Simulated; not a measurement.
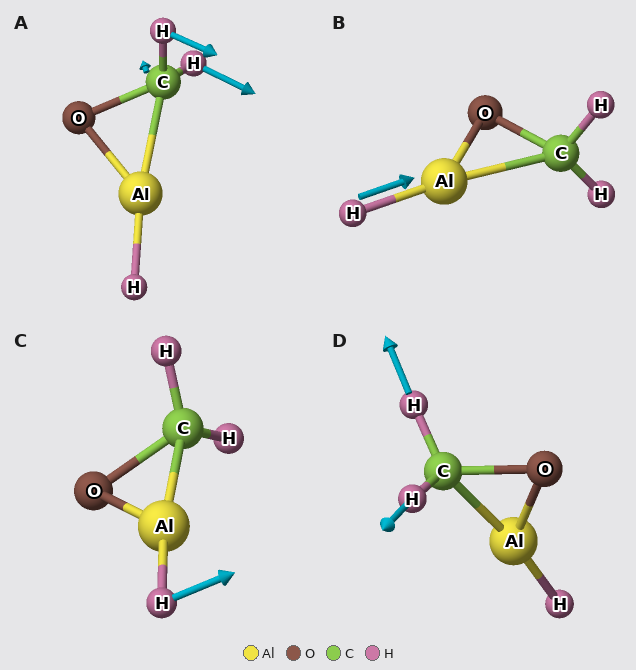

4 normal modes of one molecule or complex, as arrows. Harmonic vibrations computed with RKS PBE0-D4/def2-TZVP at a stationary point of the same level.

Match the panels to the wavenumbers 451 cm⁻¹, 1116 cm⁻¹, 1994 cm⁻¹, 3071 cm⁻¹.

A: 1116 cm⁻¹, angle bending
B: 1994 cm⁻¹, Al–H stretching
C: 451 cm⁻¹, H–Al–O bending
D: 3071 cm⁻¹, in-phase stretching of 2 C–H bonds

Timing: the PBE0-D4/def2-TZVP vibrational analysis behind this (6 atoms in its input) took 19 s of wall time on 4 threads of Arm Neoverse V2. The host was shared, and the program was a development build.
